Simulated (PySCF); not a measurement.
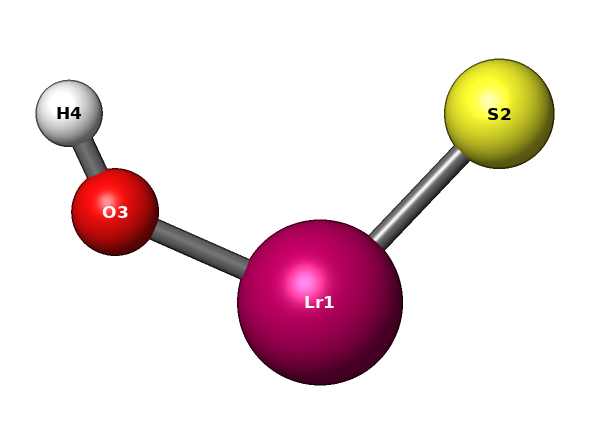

Every bond is drawn as one stick. Charge 0, singlet. The computed structure is the end point of a PBE/RSC97/def2-SVP with core potentials optimisation. Method: PBE/RSC97/def2-SVP, core potentials on Lr (PySCF 2.14.0).

Question. Which bond has the highest Mayer bond order?

Answer. Lr1–S2, 2.48, at a length of 2.320 Å.

Question. Which bond has the lowest Mayer bond order?

Answer. O3–H4, 0.91, at 0.972 Å.

List the Mayer bond orders of Lr1–S2, Lr1–O3, O3–H4.

```json
{"bond": "Lr1–S2", "Mayer order": "2.48", "length (Å)": "2.320"}
{"bond": "Lr1–O3", "Mayer order": "1.37", "length (Å)": "2.001"}
{"bond": "O3–H4", "Mayer order": "0.91", "length (Å)": "0.972"}
```

The search tried a few shapes and spins; others may lie lower.

Time and hardware: the PySCF run behind this (4 atoms in its input) needed 85 s of wall time on 4 threads (processor not recorded).
